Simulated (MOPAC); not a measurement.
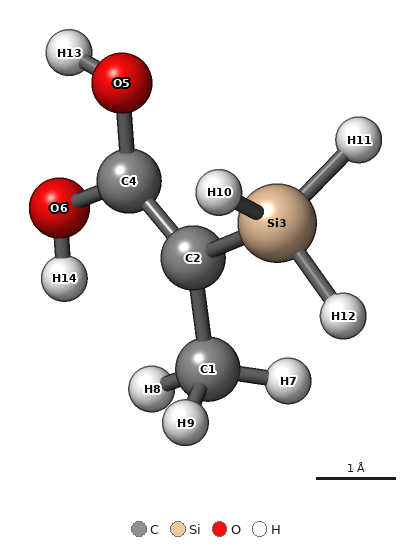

Fig. 1: The structure as given in the input (ball-and-stick view, seen at a tilt; atoms are numbered from 1 in the order of the input). Bond lengths as drawn: C–C 1.38 to 1.50 Å, C–H 1.07 to 1.13 Å, C–O 1.33 to 1.46 Å, C–Si 1.84 Å, H–O 0.93 to 0.97 Å and H–Si 1.47 to 1.53 Å.

**Geometry relaxation of C3H8O2Si (part 1 of 2)**

C3H8O2Si, computed with PM7, closed shell, dispersion built in, COSMO solvent methanol (MOPAC 23.2.5).

The atoms were displaced at random from an optimised geometry.

Output
```
MOPAC v23.2.5
PM7 CALCULATION RESULTS

 *  PM7        - The PM7 Hamiltonian to be used
 *  SINGLET    - SPIN STATE DEFINED AS A SINGLET
 *  EPS=32.6   - USE COSMO IMPLICIT SOLVATION MODEL
 *  BFGS       - USE THE BFGS GEOMETRY OPTIMIZER
 *  THREADS=1  - MULTI-THREADING NOT USED
 *  CYCLES=    - DO A MAXIMUM OF 300 STEPS
 *  GNORM      - EXIT WHEN GRADIENT NORM DROPS BELOW 0.100
 *  AUX        - OUTPUT AUXILIARY INFORMATION
PM7 SINGLET CYCLES=300 BFGS EPS=32.6 GNORM=0.1 AUX(PRECISION=9) THREADS=1
 PM7 optimise
 CC([SiH3])=C(O)O
   ATOM   CHEMICAL          X               Y               Z
  NUMBER   SYMBOL      (ANGSTROMS)     (ANGSTROMS)     (ANGSTROMS)

     1       C         -1.17260700  *  -0.74319300  *   0.83330600  *
     2       C         -0.07503300  *  -0.07170900  *   0.06237600  *
     3      Si          1.60171200  *  -0.64253600  *   0.57481600  *
     4       C         -0.14741000  *   0.86078800  *  -0.94815000  *
     5       O          0.88309800  *   1.39470800  *  -1.59747200  *
     6       O         -1.46661500  *   1.35750500  *  -1.33893100  *
     7       H         -1.08464500  *  -1.79709600  *   0.70727000  *
     8       H         -2.15085300  *  -0.31491900  *   0.56216900  *
     9       H         -1.05767800  *  -0.48556000  *   1.92496800  *
    10       H          2.45126700  *   0.42329500  *   1.11920400  *
    11       H          2.33372100  *  -1.39316400  *  -0.54188100  *
    12       H          1.47333200  *  -1.68300500  *   1.65754200  *
    13       H          0.46440400  *   2.01435300  *  -2.21190600  *
    14       H         -2.13160300  *   1.00023100  *  -0.80320000  *

          CARTESIAN COORDINATES

    NO.       ATOM           X           Y           Z

     1         C         -1.1726     -0.7432      0.8333
     2         C         -0.0750     -0.0717      0.0624
     3        Si          1.6017     -0.6425      0.5748
     4         C         -0.1474      0.8608     -0.9482
     5         O          0.8831      1.3947     -1.5975
     6         O         -1.4666      1.3575     -1.3389
     7         H         -1.0846     -1.7971      0.7073
     8         H         -2.1509     -0.3149      0.5622
     9         H         -1.0577     -0.4856      1.9250
    10         H          2.4513      0.4233      1.1192
    11         H          2.3337     -1.3932     -0.5419
    12         H          1.4733     -1.6830      1.6575
    13         H          0.4644      2.0144     -2.2119
    14         H         -2.1316      1.0002     -0.8032

           Empirical Formula: C3 H8 O2 Si  =    14 atoms

      MOLECULAR POINT GROUP   :   Cs

 SINGLET STATE CALCULATION

      RHF CALCULATION, NO. OF DOUBLY OCCUPIED LEVELS = 18

          Geometry optimization using BFGS
 CYCLE:     1 TIME:   0.023 TIME LEFT:  2.00D  GRAD.:    72.325 HEAT: -90.87927
 CYCLE:     2 TIME:   0.023 TIME LEFT:  2.00D  GRAD.:    39.801 HEAT: -92.22363
 CYCLE:     3 TIME:   0.016 TIME LEFT:  2.00D  GRAD.:    32.052 HEAT: -92.82212
 CYCLE:     4 TIME:   0.016 TIME LEFT:  2.00D  GRAD.:    36.555 HEAT: -92.92317
 CYCLE:     5 TIME:   0.016 TIME LEFT:  2.00D  GRAD.:    16.522 HEAT: -93.73399
 CYCLE:     6 TIME:   0.012 TIME LEFT:  2.00D  GRAD.:    13.423 HEAT: -93.95311
 CYCLE:     7 TIME:   0.016 TIME LEFT:  2.00D  GRAD.:    13.326 HEAT: -94.21210
 CYCLE:     8 TIME:   0.016 TIME LEFT:  2.00D  GRAD.:    13.347 HEAT: -94.45226
 CYCLE:     9 TIME:   0.016 TIME LEFT:  2.00D  GRAD.:     7.492 HEAT: -94.57550
 CYCLE:    10 TIME:   0.012 TIME LEFT:  2.00D  GRAD.:     4.936 HEAT: -94.59737
 CYCLE:    11 TIME:   0.016 TIME LEFT:  2.00D  GRAD.:     3.565 HEAT: -94.62899
 CYCLE:    12 TIME:   0.012 TIME LEFT:  2.00D  GRAD.:     3.423 HEAT: -94.64132
 CYCLE:    13 TIME:   0.016 TIME LEFT:  2.00D  GRAD.:     3.668 HEAT: -94.64995
 CYCLE:    14 TIME:   0.016 TIME LEFT:  2.00D  GRAD.:     3.319 HEAT: -94.66864
 CYCLE:    15 TIME:   0.012 TIME LEFT:  2.00D  GRAD.:     2.050 HEAT: -94.70035
 CYCLE:    16 TIME:   0.016 TIME LEFT:  2.00D  GRAD.:     1.344 HEAT: -94.70557
 CYCLE:    17 TIME:   0.016 TIME LEFT:  2.00D  GRAD.:     1.145 HEAT: -94.71113
 CYCLE:    18 TIME:   0.012 TIME LEFT:  2.00D  GRAD.:     0.942 HEAT: -94.71174
 CYCLE:    19 TIME:   0.031 TIME LEFT:  2.00D  GRAD.:     2.190 HEAT: -94.71197
 CYCLE:    20 TIME:   0.016 TIME LEFT:  2.00D  GRAD.:     1.372 HEAT: -94.71602
 CYCLE:    21 TIME:   0.039 TIME LEFT:  2.00D  GRAD.:     1.570 HEAT: -94.71647

                    NO POINT LOWER IN ENERGY THAN THE STARTING POINT
                    COULD BE FOUND IN THE LINE MINIMIZATION
 CYCLE:    22 TIME:   0.066 TIME LEFT:  2.00D  GRAD.:     1.583 HEAT: -94.71647

                    NO POINT LOWER IN ENERGY THAN THE STARTING POINT
                    COULD BE FOUND IN THE LINE MINIMIZATION

                    SINCE COS WAS JUST RESET,THE SEARCH IS BEING ENDED

 -------------------------------------------------------------------------------
 PM7 SINGLET CYCLES=300 BFGS EPS=32.6 GNORM=0.1 AUX(PRECISION=9) THREADS=1
 PM7 optimise
 CC([SiH3])=C(O)O

     THE LINE MINIMIZATION FAILED TWICE IN A ROW.   TAKE CARE!
     SCF FIELD WAS ACHIEVED

                              PM7 CALCULATION

          FINAL HEAT OF FORMATION =        -94.71647 KCAL/MOL =    -396.29370 KJ/MOL
          VAN DER WAALS AREA      =        144.12 SQUARE ANGSTROMS

          DIELECTRIC ENERGY       =         -0.36116 EV
          COSMO AREA              =        144.12 SQUARE ANGSTROMS
          COSMO VOLUME            =        138.42 CUBIC ANGSTROMS

          GRADIENT NORM           =          1.56548          =       0.41839 PER ATOM
          IONIZATION POTENTIAL    =          9.216057 EV
          HOMO LUMO ENERGIES (EV) =         -9.216  0.871
          NO. OF FILLED LEVELS    =         18
          MOLECULAR WEIGHT        =        104.1805         POINT GROUP:  Cs

          MOLECULAR DIMENSIONS (Angstroms)

            Atom       Atom       Distance
            H    13    H    12     5.46837
            H     8    H    10     4.65144
            H    11    H     9     2.96137

          SCF CALCULATIONS        =         47

          WALL-CLOCK TIME         =      0.520 SECONDS
          COMPUTATION TIME        =      0.490 SECONDS

   ATOM   CHEMICAL          X               Y               Z
  NUMBER   SYMBOL      (ANGSTROMS)     (ANGSTROMS)     (ANGSTROMS)

     1       C         -1.20114214  *  -0.67168097  *   0.78810700  *
     2       C         -0.01185477  *  -0.09928208  *   0.08044730  *
     3      Si          1.65692337  *  -0.65186017  *   0.53654280  *
     4       C         -0.20210327  *   0.81580461  *  -0.88832930  *
     5       O          0.79563991  *   1.38741316  *  -1.59570323  *
     6       O         -1.39263924  *   1.31470040  *  -1.31731253  *
     7       H         -1.29193999  *  -1.76573757  *   0.66439300  *
     8       H         -2.16176534  *  -0.26021816  *   0.42865224  *
     9       H         -1.19620070  *  -0.47268753  *   1.87460958  *
    10       H          2.48074904  *   0.46951333  *   0.96522011  *
    11       H          2.31846216  *  -1.31031998  *  -0.58122831  *
    12       H          1.59258926  *  -1.60220942  *   1.63702598  *
    13       H          0.45684650  *   2.05699035  *  -2.26469857  *
    14       H         -2.17948845  *   0.98157557  *  -0.79040186  *

                             CARTESIAN COORDINATES

   1    C       -1.201142145    -0.671680966     0.788106999
   2    C       -0.011854768    -0.099282076     0.080447296
   3   Si        1.656923371    -0.651860172     0.536542805
   4    C       -0.202103271     0.815804614    -0.888329304
   5    O        0.795639909     1.387413158    -1.595703226
   6    O       -1.392639240     1.314700400    -1.317312530
   7    H       -1.291939989    -1.765737568     0.664392999
   8    H       -2.161765344    -0.260218165     0.428652237
   9    H       -1.196200702    -0.472687533     1.874609579
  10    H        2.480749044     0.469513329     0.965220110
  11    H        2.318462159    -1.310319978    -0.581228312
  12    H        1.592589263    -1.602209419     1.637025983
  13    H        0.456846498     2.056990347    -2.264698568
  14    H       -2.179488449     0.981575571    -0.790401857

           Empirical Formula: C3 H8 O2 Si  =    14 atoms

      MOLECULAR POINT GROUP   :   Cs

                  EIGENVALUES
 -31.29518 -29.98795 -27.71471 -24.07040 -20.31909 -18.56202 -18.43280 -15.82247
 -15.56974 -14.40644 -14.06453 -13.95918 -13.44793 -12.77598 -12.53060 -12.31191
 -11.60578  -9.21606   0.87114   1.65233   1.84239   2.49917   2.80654   2.88861
   4.35690   4.99802   5.24286   5.39808   5.70246   5.93105   6.84127   8.34300
  21.34908  21.43148  22.23423  22.27118  22.70438

              NET ATOMIC CHARGES AND DIPOLE CONTRIBUTIONS

  ATOM NO.   TYPE          CHARGE      No. of ELECS.   s-Pop       p-Pop       d-Pop
    1          C          -0.385948        4.3859     1.03748     3.34846
    2          C          -0.458476        4.4585     1.06568     3.39279
    3         Si           0.053920        3.9461     0.89547     2.91057     0.14005
    4          C           0.545903        3.4541     1.08295     2.37115
    5          O          -0.517219        6.5172     1.83439     4.68283
    6          O          -0.595282        6.5953     1.83573     4.75955
    7          H           0.158725        0.8413     0.84127
    8          H           0.141409        0.8586     0.85859
    9          H           0.158309        0.8417     0.84169
   10          H           0.032784        0.9672     0.96722
   11          H           0.031925        0.9681     0.96808
   12          H           0.036916        0.9631     0.96308
   13          H           0.394918        0.6051     0.60508
   14          H           0.402118        0.5979     0.59788
 DIPOLE           X         Y         Z       TOTAL
 POINT-CHG.    -1.520    -0.267     0.656     1.677
 HYBRID        -1.259     0.774    -0.711     1.640
 SUM           -2.779     0.506    -0.055     2.825

          ATOMIC ORBITAL ELECTRON POPULATIONS

     Atom    s        px        py        pz      x^2-y^2     xz        z^2       yz        xy
    1  C   1.03748   1.04550   1.15775   1.14521
    2  C   1.06568   1.11517   1.15419   1.12344
    3 Si   0.89547   0.85611   1.02403   1.03042   0.02507   0.02811   0.01724   0.03416   0.03547
    4  C   1.08295   0.68189   0.84623   0.84304
    5  O   1.83439   1.42836   1.64797   1.60650
    6  O   1.83573   1.32988   1.75001   1.67967
    7  H   0.84127
    8  H   0.85859
    9  H   0.84169
   10  H   0.96722
   11  H   0.96808
   12  H   0.96308
   13  H   0.60508
   14  H   0.59788

 *                    *
 * JOB ENDED NORMALLY *
 *                    *

 TOTAL JOB TIME:             0.53 SECONDS

 == MOPAC DONE ==
```

Trajectory as extended XYZ (Å, eV, eV/Å), 22 frames, from step=0 to step=21
```
14
Properties=species:S:1:pos:R:3:forces:R:3 step=0 energy=-3.94090
C    -1.1548   -0.7042    0.8336    0.3975  -0.0774  -0.1926
C    -0.0382   -0.0620    0.0515   -0.1108  -0.2017   0.0830
Si    1.6163   -0.6752    0.5592    0.0343   0.5023  -0.2715
C    -0.2574    0.8439   -0.9272    2.2661  -0.6448   0.7638
O     0.8270    1.3868   -1.5898   -1.1155  -0.4640   0.4883
O    -1.4145    1.3603   -1.3506   -0.4376   0.0924  -0.0989
H    -1.1378   -1.8171    0.7087   -0.2599   0.3249   0.0554
H    -2.1556   -0.3622    0.5599   -0.1359   0.0376  -0.1873
H    -1.0814   -0.4999    1.9191   -0.0574  -0.0179  -0.0153
H     2.4381    0.4150    1.0924   -0.0830  -0.1251  -0.1465
H     2.3091   -1.3638   -0.5198   -0.0110   0.1100  -0.0648
H     1.4878   -1.6466    1.6186   -0.0685  -0.1593   0.2158
H     0.5008    2.0433   -2.2418    0.0996   0.4937  -0.5354
H    -2.1534    0.9817   -0.7845   -0.5179   0.1294  -0.0939
14
Properties=species:S:1:pos:R:3:forces:R:3 step=1 energy=-3.99919
C    -1.1492   -0.7011    0.8314    0.1030  -0.1309  -0.0270
C    -0.0359   -0.0626    0.0516    0.0228  -0.5232   0.3693
Si    1.6171   -0.6730    0.5513   -0.0745   0.3238   0.0116
C    -0.2419    0.8411   -0.9237    0.5001  -0.5134   0.7353
O     0.7889    1.3825   -1.5859    0.4924   0.0234  -0.1549
O    -1.4112    1.3601   -1.3514   -0.4973  -0.1717   0.2162
H    -1.1510   -1.8160    0.7360   -0.1534   0.3153  -0.0629
H    -2.1563   -0.3658    0.5531   -0.0271   0.0492  -0.1754
H    -1.0848   -0.5008    1.9195   -0.0309   0.0615  -0.0411
H     2.4358    0.4121    1.0831   -0.0150  -0.0395  -0.1072
H     2.3070   -1.3598   -0.5189    0.0631   0.0310  -0.1887
H     1.4815   -1.6466    1.6203   -0.0305  -0.0502   0.0869
H     0.5070    2.0497   -2.2486   -0.0770   0.4280  -0.4519
H    -2.1585    0.9819   -0.7840   -0.2757   0.1966  -0.2101
14
Properties=species:S:1:pos:R:3:forces:R:3 step=2 energy=-4.02515
C    -1.1435   -0.7019    0.8300   -0.3723  -0.1067  -0.3330
C    -0.0339   -0.0669    0.0543    0.2319  -0.4544   0.4598
Si    1.6159   -0.6634    0.5488   -0.0432  -0.2689   0.1186
C    -0.2201    0.8358   -0.9167   -0.3226   0.1810   0.0340
O     0.8106    1.3814   -1.5879   -0.0964   0.2371  -0.3034
O    -1.4156    1.3564   -1.3485    0.4563  -0.3631   0.3202
H    -1.1694   -1.8092    0.6603   -0.0968   0.2962   0.2302
H    -2.1572   -0.3641    0.5307    0.1769   0.0537  -0.0133
H    -1.0888   -0.4982    1.9188   -0.0365  -0.1112  -0.1305
H     2.4338    0.4083    1.0649    0.1370   0.1860   0.0191
H     2.3084   -1.3567   -0.5234    0.0047   0.0689  -0.1113
H     1.4707   -1.6490    1.6264    0.0323   0.1431  -0.1120
H     0.5041    2.0622   -2.2615    0.0490   0.0177  -0.0392
H    -2.1661    0.9873   -0.7878   -0.1200   0.1208  -0.1393
14
Properties=species:S:1:pos:R:3:forces:R:3 step=3 energy=-4.02953
C    -1.1467   -0.7036    0.8266   -0.3601   0.3364   0.1722
C    -0.0292   -0.0718    0.0579    0.0652  -0.5558   0.3362
Si    1.6144   -0.6615    0.5522    0.1320  -0.3320  -0.0211
C    -0.2123    0.8332   -0.9120   -0.2967   0.3679  -0.2176
O     0.8216    1.3844   -1.5935   -0.5381   0.1738  -0.1643
O    -1.4151    1.3496   -1.3439    0.7504  -0.3161   0.2375
H    -1.1857   -1.8013    0.7963    0.0074  -0.1468  -0.3107
H    -2.1551   -0.3604    0.5153    0.1892  -0.0216  -0.0345
H    -1.0930   -0.4997    1.9166   -0.0695   0.2091  -0.0452
H     2.4376    0.4132    1.0547    0.1258   0.1771   0.0385
H     2.3095   -1.3532   -0.5280   -0.0492   0.1081  -0.0162
H     1.4689   -1.6459    1.6261    0.0454   0.1084  -0.0595
H     0.5042    2.0705   -2.2702    0.0743  -0.1578   0.1436
H    -2.1722    0.9928   -0.7918   -0.0762   0.0492  -0.0589
14
Properties=species:S:1:pos:R:3:forces:R:3 step=4 energy=-4.06469
C    -1.1573   -0.7014    0.8249    0.0696   0.2093  -0.0383
C    -0.0244   -0.0771    0.0617   -0.0773  -0.1807   0.0894
Si    1.6152   -0.6678    0.5548    0.3048   0.1326  -0.1095
C    -0.2167    0.8340   -0.9107   -0.1304  -0.1001   0.2384
O     0.7976    1.3897   -1.5997    0.1335   0.0153  -0.0644
O    -1.4078    1.3411   -1.3389    0.1723  -0.1258   0.1049
H    -1.1950   -1.7978    0.7262   -0.0375  -0.1076  -0.0664
H    -2.1501   -0.3588    0.5064   -0.0800   0.1243  -0.0591
H    -1.0986   -0.4966    1.9142   -0.1018   0.0502  -0.0905
H     2.4458    0.4252    1.0536   -0.0448  -0.0620  -0.0590
H     2.3088   -1.3486   -0.5309   -0.0279   0.0790  -0.0311
H     1.4770   -1.6390    1.6215    0.0195  -0.0756   0.1362
H     0.5090    2.0724   -2.2727   -0.1358   0.0089  -0.0062
H    -2.1764    0.9968   -0.7947   -0.0642   0.0323  -0.0444
14
Properties=species:S:1:pos:R:3:forces:R:3 step=5 energy=-4.07419
C    -1.1586   -0.6968    0.8223   -0.1060   0.0269  -0.1388
C    -0.0236   -0.0810    0.0643    0.0569  -0.0217  -0.0235
Si    1.6227   -0.6657    0.5472    0.0625  -0.0392   0.2025
C    -0.2184    0.8328   -0.9073    0.1734  -0.1860   0.2637
O     0.7939    1.3917   -1.6036    0.0894  -0.0320   0.0008
O    -1.4024    1.3344   -1.3349   -0.1212   0.0153  -0.0063
H    -1.2062   -1.7969    0.6989   -0.0291   0.0326   0.0348
H    -2.1503   -0.3474    0.4937   -0.0159   0.1028  -0.0077
H    -1.1099   -0.4948    1.9108   -0.0784   0.0069  -0.0842
H     2.4461    0.4255    1.0424    0.0280   0.0285  -0.0212
H     2.3074   -1.3428   -0.5334    0.0570  -0.0114  -0.1632
H     1.4842   -1.6404    1.6296    0.0529   0.0904  -0.0631
H     0.5008    2.0753   -2.2759   -0.1423  -0.0310   0.0356
H    -2.1808    1.0000   -0.7972   -0.0272   0.0177  -0.0295
14
Properties=species:S:1:pos:R:3:forces:R:3 step=6 energy=-4.08542
C    -1.1658   -0.6912    0.8173   -0.1407  -0.0804  -0.2372
C    -0.0196   -0.0870    0.0679    0.1519   0.0133   0.0507
Si    1.6314   -0.6655    0.5565   -0.0252  -0.0455  -0.1553
C    -0.2110    0.8295   -0.9006    0.1063  -0.1208   0.1247
O     0.7927    1.3939   -1.6090   -0.0002  -0.0130   0.0152
O    -1.3975    1.3257   -1.3296   -0.1275   0.0768  -0.0593
H    -1.2244   -1.7936    0.6789   -0.0217   0.1404   0.0966
H    -2.1498   -0.3272    0.4752   -0.0005   0.0706   0.0281
H    -1.1296   -0.4911    1.9047   -0.0525  -0.0172  -0.0690
H     2.4504    0.4309    1.0260    0.0997   0.1247   0.0471
H     2.3084   -1.3360   -0.5419    0.0112   0.0248  -0.0531
H     1.5081   -1.6344    1.6319    0.0254  -0.0229   0.0747
H     0.4819    2.0794   -2.2805   -0.0994  -0.1291   0.1331
H    -2.1878    1.0054   -0.8015    0.0735  -0.0218   0.0036
14
Properties=species:S:1:pos:R:3:forces:R:3 step=7 energy=-4.09584
C    -1.1801   -0.6854    0.8087    0.0763  -0.0242  -0.2025
C    -0.0104   -0.0950    0.0731   -0.0480   0.0038   0.0914
Si    1.6414   -0.6666    0.5499    0.0852   0.0977   0.1550
C    -0.2003    0.8246   -0.8915   -0.0535   0.0013  -0.0843
O     0.7925    1.3969   -1.6161   -0.1823  -0.0211   0.0797
O    -1.3930    1.3161   -1.3235    0.0317   0.0911  -0.0743
H    -1.2479   -1.7869    0.6814   -0.0274   0.1391   0.0438
H    -2.1487   -0.2978    0.4545   -0.0433   0.0255   0.0084
H    -1.1582   -0.4847    1.8958   -0.0163   0.0027  -0.0607
H     2.4637    0.4484    1.0141   -0.0441  -0.0754  -0.0423
H     2.3098   -1.3261   -0.5535    0.0604  -0.0348  -0.1134
H     1.5433   -1.6299    1.6427    0.0151   0.0604  -0.0495
H     0.4508    2.0811   -2.2826   -0.0151  -0.1937   0.1923
H    -2.1947    1.0115   -0.8069    0.1613  -0.0725   0.0565
```
